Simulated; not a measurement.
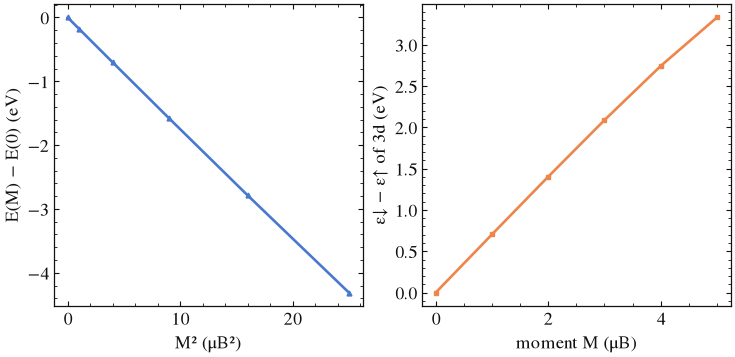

For Cr in [Ar] 3d5 4s1, the spin moment of the 3d shell is fixed at a series of values. Theory: scalar-relativistic Kohn-Sham, LDA (Slater exchange, Perdew-Wang correlation), spin-polarised, spherical densities, point nucleus (computed with the in-house radial solver). The plot shows the energy and the exchange splitting.

Question: Describe both curves.

Answer: The energy falls with the moment, to −4.31 eV at M = 5 μB, the largest moment run, in line with Hund's first rule (at fractional spins the functional's fractional-spin error adds to the fall). A fit E = −I M²/4 gives an exchange integral I of about 0.69 eV, and the exchange splitting grows nearly in proportion to M, to 3.33 eV (0.67 eV per μB).

Timing: 6 timed runs behind this needed 0.16 to 0.19 s of wall time each (median 0.18 s), on one thread (processor not recorded).
